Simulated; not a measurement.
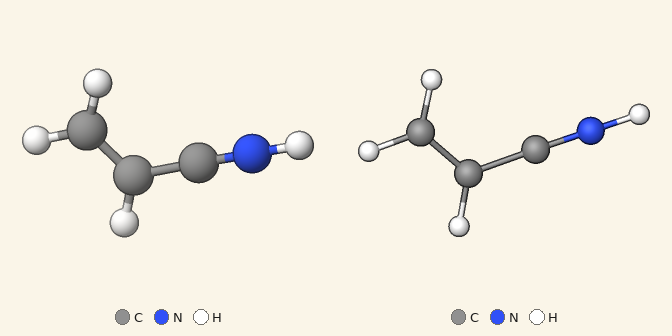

Two views of one molecule.

The species has charge +1 and is a spin singlet. Computed geometry: PBE0-D4/def2-TZVP optimisation. No frequency run is at hand to confirm it as a minimum.

Identify the structure.

The species is C₃H₄N⁺. This geometry has Cs symmetry. All atoms lie on one plane. Coordination: 1 C linear; 1 N linear; 2 C trigonal planar.

Timing: the PBE0-D4/def2-TZVP run behind this (8 atoms in its input) needed 18 s of wall time on 2 threads of Arm Neoverse V2. The host was shared, and the program was a development build.
